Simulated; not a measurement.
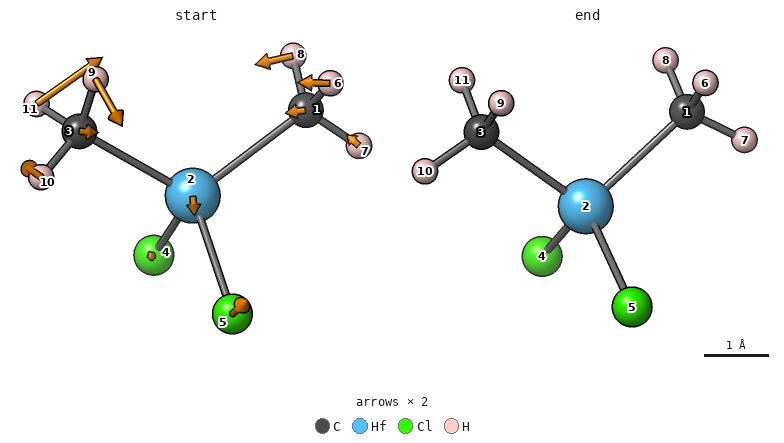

The structure of C₂H₆Cl₂Hf before (left) and after (right) a relaxation, at one scale. The orange arrows give the displacements, magnified 2 times.

Style: ball-and-stick. Shown at a tilt.

The start comes from GFN2-xTB.

All numbers below come from an electronic-structure code, RKS PBE0-D4/def2-TZVP.

Input
```yaml
crystal:
  periodic: [false, false, false]
  atoms:
    - {symbol: C, position_ang: [-1.755040, 0.663570, 0.491870]}
    - {symbol: Hf, position_ang: [0.155250, 0.346090, -0.634040]}
    - {symbol: C, position_ang: [1.559450, -1.111310, 0.329130]}
    - {symbol: Cl, position_ang: [-0.330670, -0.356740, -2.813540]}
    - {symbol: Cl, position_ang: [1.231340, 2.403340, -0.940360]}
    - {symbol: H, position_ang: [-1.605020, 1.060040, 1.505010]}
    - {symbol: H, position_ang: [-2.392550, 1.390280, -0.034680]}
    - {symbol: H, position_ang: [-2.353320, -0.250450, 0.603570]}
    - {symbol: H, position_ang: [1.493160, -1.141610, 1.424320]}
    - {symbol: H, position_ang: [2.604300, -0.863980, 0.088710]}
    - {symbol: H, position_ang: [1.393100, -2.139230, -0.020010]}
basis:
  gaussian: {orbitals: def2-TZVP}
hamiltonian: {xc: pbe0, dispersion: d4}
relax: {f_tol: 0.005, max_steps: 150}
```

Command:
```bash
dft run in.yaml --threads 4 --pin off --events-out ev --progress --plain --max-ram 11315MiB
```

### What changed between the two?

Over 20 accepted moves (23 points after the start) the energy falls by 12.4 kJ/mol. The largest force component goes from 0.24 to 0.0042 eV/Å. The line search rejected the trial steps at points 6, 9, 17 of the run, counted from 0. The forces were under the threshold at step 18 (counted from 0), but the run went on from there. H11 moves most after the best rigid fit: 0.64 Å. By element the largest moves are H 0.64 Å, Cl 0.33 Å, C 0.17 Å, Hf 0.17 Å. Among the contacts that change: C1–Hf2 2.240 → 2.190 Å. Among the angles between lasting bonds that change: Cl4–Hf2–Cl5 103.7° → 117.8°, C1–Hf2–C3 114.2° → 103.6°, Hf2–C3–H9 114.1° → 110.8°. Among other motions, groups turn about Hf2–C3 by about 30°. The run took 39 s on 4 threads of AMD EPYC 9R45 96-Core (shared host).
